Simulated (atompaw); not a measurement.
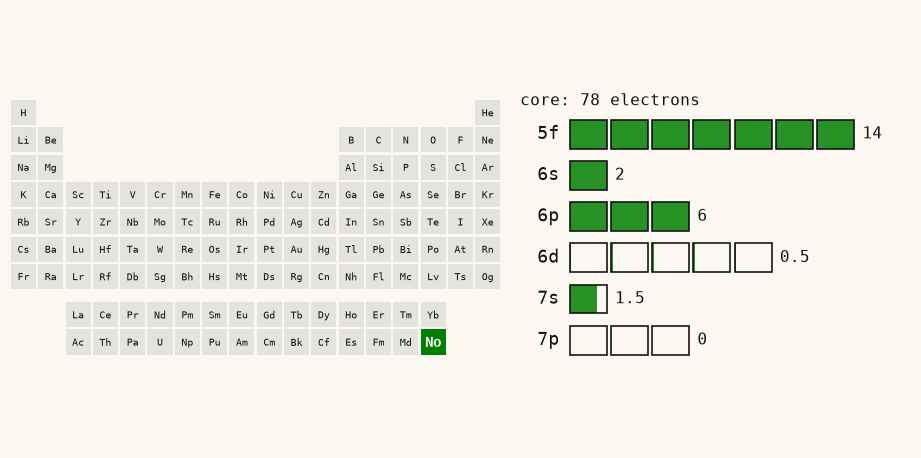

**Figure 1.** Left, the place of nobelium in the periodic table; right, the valence shells of the reference configuration: a box for each of the 2l + 1 orbitals, shaded by the share of the shell that is filled, with the electron count at the right.

**Run report: No, pseudopotential generation**

- system: nobelium (No, Z = 102), core [Xe] 4f14 5d10, reference valence 5f14 6s2 6p6 6d0.5 7s1.5 7p0, valence charge 24.
- method: PAW (atompaw) potential, PBEsol, scalar-relativistic, made with atompaw 4.2.0.5

## Input file
```
No 102
GGA-PBESOL scalarrelativistic loggrid 2001 logderivrange -7 5 301
7 7 6 5 0 0
7 0 1.5
7 1 0
6 2 0.5
0 0 0
c
c
c
c
c
v
v
c
c
c
c
v
v
c
c
c
v
c
v
3
3.00 2.80 2.70 2.55
n
n
y
2.75
n
y
0.65
n
custom rrkj gramschmidtortho besselshape
4 1 ultrasoft
1.80
3.00
1.75
2.65
3.00
3.00
0.85
0.85
```

The lines that ask for output files, and the closing END, are left off the end of the input.

Command:
```bash
atompaw < No.input > No.log
```

## Output
```
Completed calculations for No (AE)

 Exchange-correlation type: GGA, Perdew-Burke-Ernzerhof modified (PBEsol)

 Radial integration grid is logarithmic
 r0 =   6.8484924E-05 h =   6.9854622E-03   n =      2001 rmax =   8.0000000E+01

 Scalar relativistic calculation

 AEatom converged in  32 iterations
   nz     = 102.00
   delta  =       1.590715605123E-14

 All Electron Orbital energies:
  n  l      occupancy      energy
  1  0      2.0000000E+00 -1.1056277E+04
  2  0      2.0000000E+00 -2.1539672E+03
  3  0      2.0000000E+00 -5.6076588E+02
  4  0      2.0000000E+00 -1.5083660E+02
  5  0      2.0000000E+00 -3.4847590E+01
  6  0      2.0000000E+00 -4.7276816E+00
  7  0      1.5000000E+00 -3.2012764E-01
  2  1      6.0000000E+00 -1.7088749E+03
  3  1      6.0000000E+00 -4.4023569E+02
  4  1      6.0000000E+00 -1.1172046E+02
  5  1      6.0000000E+00 -2.2232232E+01
  6  1      6.0000000E+00 -1.9040977E+00
  7  1      0.0000000E+00 -6.9802999E-02
  3  2      1.0000000E+01 -3.5329550E+02
  4  2      1.0000000E+01 -7.8593772E+01
  5  2      1.0000000E+01 -1.0780607E+01
  6  2      5.0000000E-01 -3.4255469E-02
  4  3      1.4000000E+01 -4.5515025E+01
  5  3      1.4000000E+01 -4.4325060E-01

 Total energy
   Total                    :   -73168.02823274584080

 ---
 Completed calculations for No (SC)

 Exchange-correlation type: GGA, Perdew-Burke-Ernzerhof modified (PBEsol)

 Radial integration grid is logarithmic
 r0 =   6.8484924E-05 h =   6.9854622E-03   n =      2001 rmax =   8.0000000E+01

 Scalar relativistic calculation

 SCatom converged in   4 iterations
   nz     = 102.00
   delta  =       2.920764170636E-14

 Valence Electron Orbital energies:
  n  l      occupancy      energy
   6  0      2.0000000E+00 -4.7276816E+00
   7  0      1.5000000E+00 -3.2012763E-01
   6  1      6.0000000E+00 -1.9040977E+00
   7  1      0.0000000E+00 -6.9802995E-02
   6  2      5.0000000E-01 -3.4255469E-02
   5  3      1.4000000E+01 -4.4325060E-01

 Total energy
   Total                    :   -73168.02823272129172
   Valence                  :    -1481.69888285463185

 PAW parameters:
       lmax =            3
         rc =    3.0006754969627507
        irc =         1531
   rc_shape =    2.8178291629917136
    rc_vloc =    2.7021641110638872
    rc_core =    2.5552953663175311
   Vloc: Non norm-conserving form with l= 4;e=   1.0000E+00
   Projector type: RRKJ pseudization + Gram-Schmidt ortho.
   Bessel compensation charge shape zeroed at   2.8178E+00

 Number of basis functions     8
 No.   n  nodes  l      Energy         Cp coeff         Occ
  1    6    5    0   -0.4727682E+01  0.1000000E+01  0.2000000E+01
  2    7    6    0   -0.3201276E+00  0.6257542E+00  0.1500000E+01
  3    6    4    1   -0.1904098E+01  0.1000000E+01  0.6000000E+01
  4    7    5    1   -0.6980299E-01  0.1095632E+01  0.0000000E+00
  5    6    3    2   -0.3425547E-01  0.1000000E+01  0.5000000E+00
  6  999    4    2    0.2750000E+01 -0.1302137E+02  0.0000000E+00
  7    5    1    3   -0.4432506E+00  0.1000000E+01  0.1400000E+02
  8  999    2    3    0.6500000E+00  0.4915951E-02  0.0000000E+00

 Eigenvalues of overlap operator (in the basis of projectors):
    1       -2.11218929E-01
    2        1.87123529E-01
    3        9.73331668E-01
    4        2.19878189E+00
    5        6.79196294E+00
    6        9.94304880E+00
    7        4.66435067E+01
    8        1.96857808E+03

The overlap operator has at least one negative eigenvalue!
It might be not positive definite...
Program is stopping.
This probably means that your projectors are too similar
or that your PAW basis is incomplete.
Advice: try to change your input parameters (f.i. : reference energies).
```

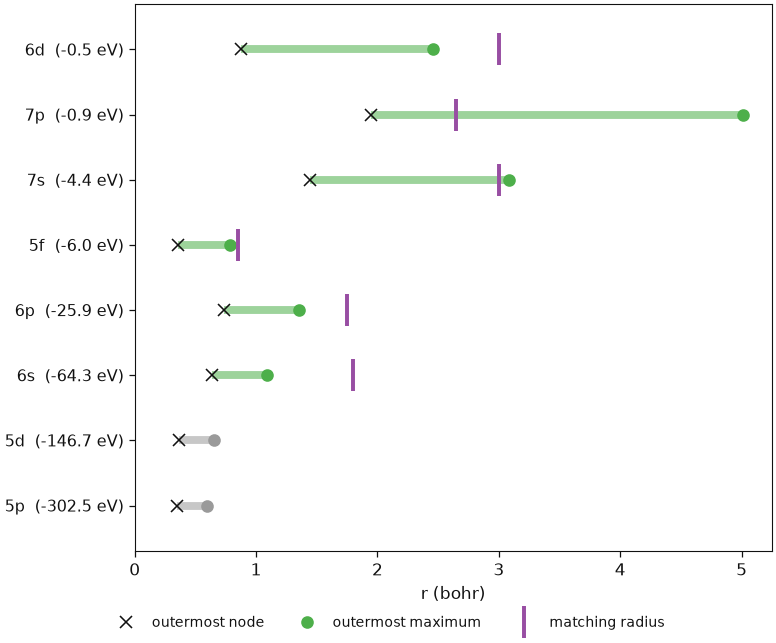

**Figure 2.** Outer shells of the all-electron reference atom: each bar runs from the outermost node (or the nucleus) to the outermost maximum of u(r); the tick is the radius chosen for the pseudo-wave. Shells without a tick have no pseudo-wave of their own. Levels, nodes and maxima are from ld1.x, scalar-relativistic.

- Radii against the shells: 6s: 1.80 bohr, outside the maximum; 6p: 1.75 bohr, outside the maximum; 5f: 0.85 bohr, outside the maximum; 7s: 3.00 bohr, between node and maximum; 7p: 2.65 bohr, between node and maximum; 6d: 3.00 bohr, outside the maximum.

## What the run reported

| quantity | value |
| --- | --- |
| outcome | ended with an error |
| hardware | 1 CPU thread, shared host |
| wall time | 11 s |

## What went wrong

The generator stopped with the message “atompaw: The overlap operator has at least one negative eigenvalue!”. In words: the overlap operator built from these waves and projectors is not positive definite.
